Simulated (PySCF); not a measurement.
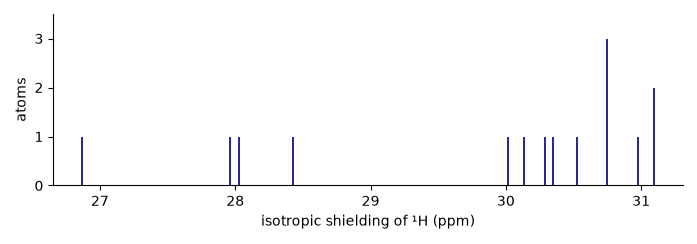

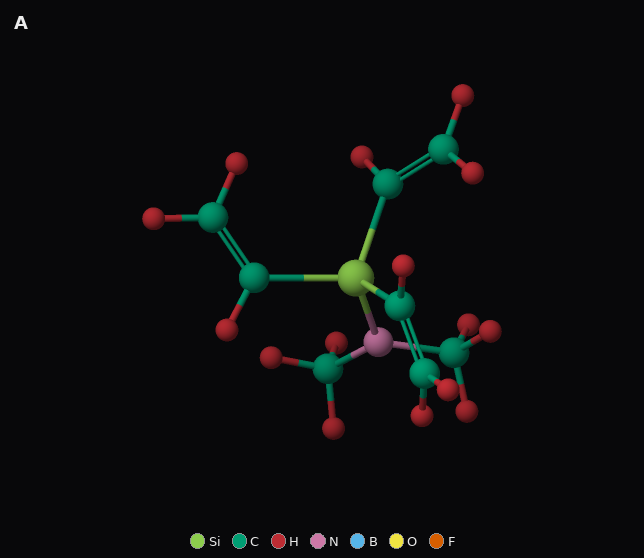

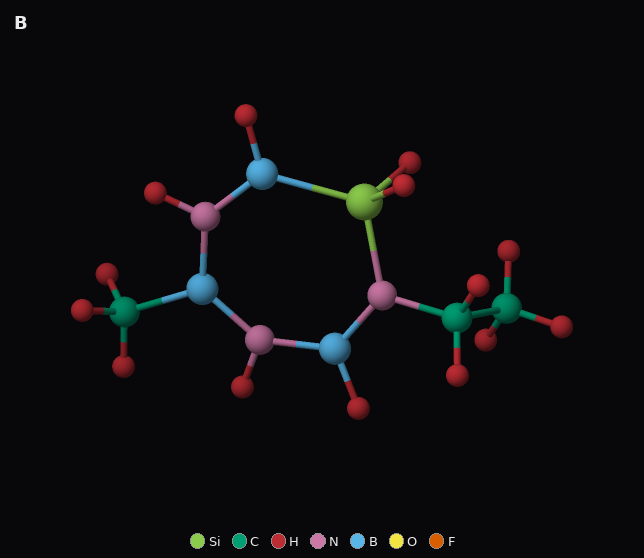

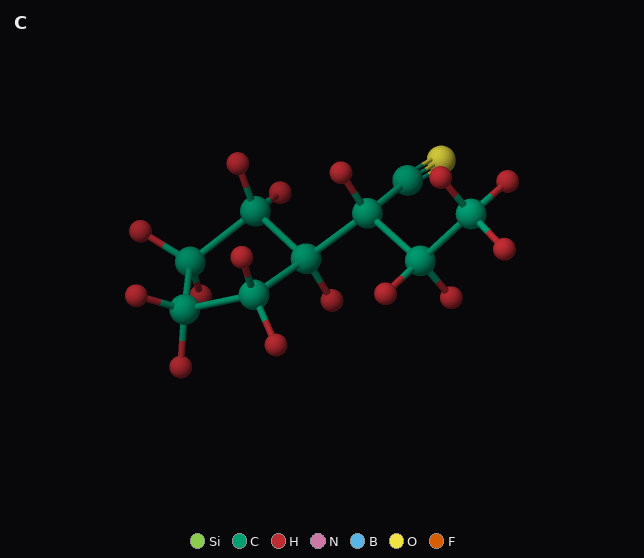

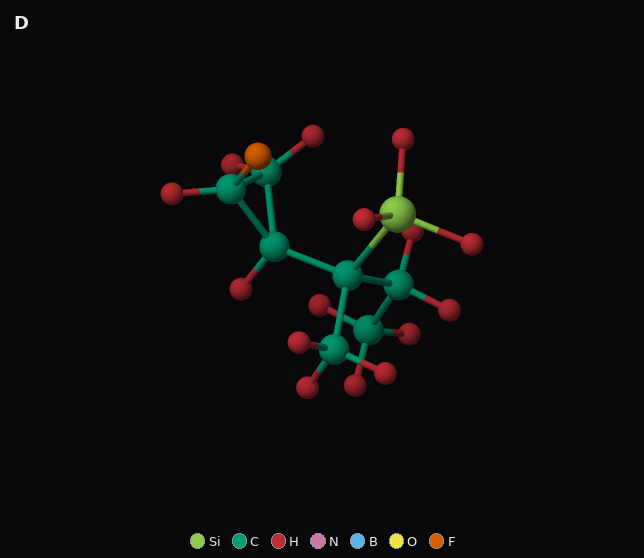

The sticks are computed shieldings of one of the molecules, for one fixed geometry (GFN2-xTB) with near-equal lines merged to their mean. Low shielding means a high chemical shift. Method: GIAO PBE0/pcSseg-1 NMR shielding, non-relativistic, gas phase (PySCF 2.14.0).

### Match the spectrum to a structure.

D, `CC[C@@](C)([SiH3])[C@@H]1C[C@@H]1F`. Its 15 H atoms give lines at 26.87, 27.96, 28.03, 28.42, 30.01, 30.13, 30.29, 30.35, 30.53, 30.75 (3 atoms), 30.98, 31.09 (2 atoms) ppm.

The geometry is semi-empirical. Around B, Si such bond lengths and angles can be off by a tenth of an ångström or more and by several degrees, and values that hang on the shape move with them.

Cost: 4 timed runs behind this (PBE0/pcSseg-1 NMR shielding; inputs of 24 to 25 atoms) took 58 to 74 s of wall time each, on one thread of Arm Neoverse V1 or Arm Neoverse V2. The hosts were shared with other jobs, which can slow a run.
